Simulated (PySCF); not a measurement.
## Electronic structure of C4H13BN2Si (SMILES BN([SiH2]N)C1CCC1) in real space

```yaml
atoms:
  - { symbol: B, position_ang: [-1.1933, -1.7557, -1.0454] }
  - { symbol: N, position_ang: [-0.5903, -0.7642, -0.2764] }
  - { symbol: Si, position_ang: [-1.5555, 0.2551, 0.7847] }
  - { symbol: N, position_ang: [-2.5996, 1.1505, -0.2525] }
  - { symbol: C, position_ang: [0.8367, -0.5660, -0.3333] }
  - { symbol: C, position_ang: [1.6036, -0.5553, 1.0066] }
  - { symbol: C, position_ang: [2.1525, 0.8420, 0.6824] }
  - { symbol: C, position_ang: [1.3348, 0.8669, -0.6176] }
  - { symbol: H, position_ang: [-0.5454, -2.4322, -1.7533] }
  - { symbol: H, position_ang: [-2.3545, -1.9071, -0.9739] }
  - { symbol: H, position_ang: [-0.7522, 1.2638, 1.4707] }
  - { symbol: H, position_ang: [-2.1822, -0.6366, 1.7753] }
  - { symbol: H, position_ang: [-3.2801, 1.7663, 0.1622] }
  - { symbol: H, position_ang: [-3.0100, 0.6585, -1.0311] }
  - { symbol: H, position_ang: [1.2533, -1.2913, -1.0354] }
  - { symbol: H, position_ang: [2.3552, -1.3373, 1.1001] }
  - { symbol: H, position_ang: [0.9512, -0.5902, 1.8755] }
  - { symbol: H, position_ang: [3.2296, 0.8699, 0.5285] }
  - { symbol: H, position_ang: [1.8830, 1.6121, 1.4026] }
  - { symbol: H, position_ang: [1.9216, 0.9667, -1.5290] }
  - { symbol: H, position_ang: [0.5327, 1.6007, -0.6317] }
```

Geometry: GFN2-xTB.

Theory: PySCF 2.14.0, PBE0/pcSseg-1, SCF density, gas phase, non-relativistic.

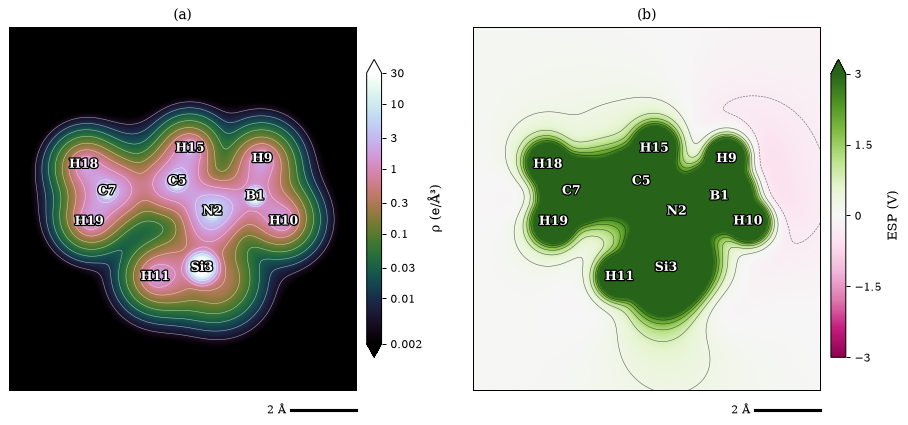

Figure 1. (a) electron density; (b) molecular electrostatic potential on the plane of atoms N2, Si3 and H11.

Question: What do the fields say about this system?

Answer: The section cuts through B, N, Si, C and H sites. B–N (1.39 Å): the density is about 1.9 e/Å³ at the midpoint. C–N (1.44 Å): ρ at the midpoint is about 1.9 e/Å³. C–H (1.09 Å): ρ at the midpoint is about 2 e/Å³. B–H (1.17 Å): ρ at the midpoint is about 1.3 e/Å³. In this plane, outside the dense part of the molecule, the potential is most negative (−0.6 V) near H9.

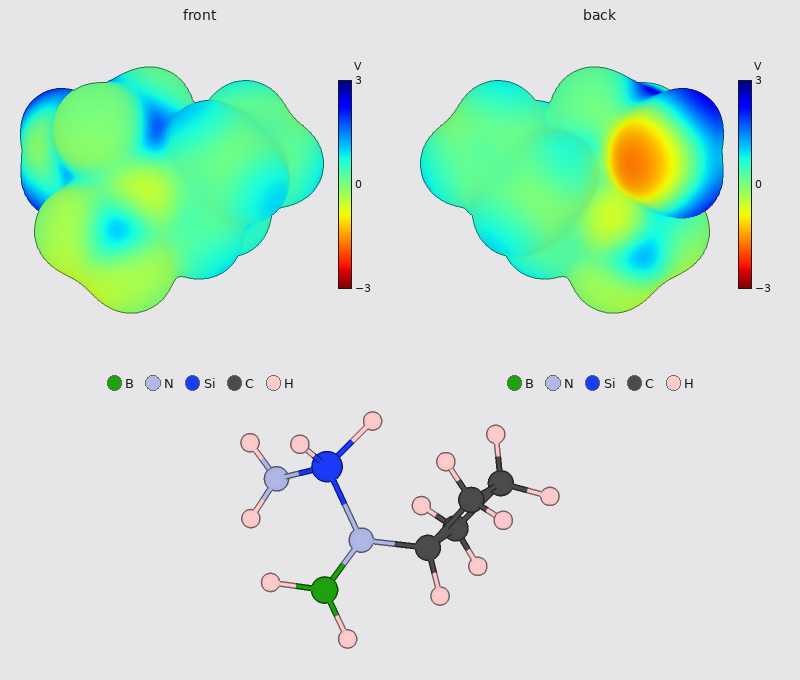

Figure 2. The electrostatic potential painted on the density surface at 0.004 e/bohr³, seen from the front and from behind; red is negative and blue positive. The bare structure is drawn below in the same view.

Question: Where is the surface potential most negative and most positive?

Answer: The most negative region (about −1.6 V) lies over N4, the most positive (about +2.2 V) over Si3 and H13. N4 is a likely acceptor of a hydrogen bond.

Cost: the PBE0/pcSseg-1 NMR shielding run behind this (21 atoms in its input) needed 91 s on one thread of Arm Neoverse N1, with a peak memory of 1 GiB. The host was shared, so the time is rough.
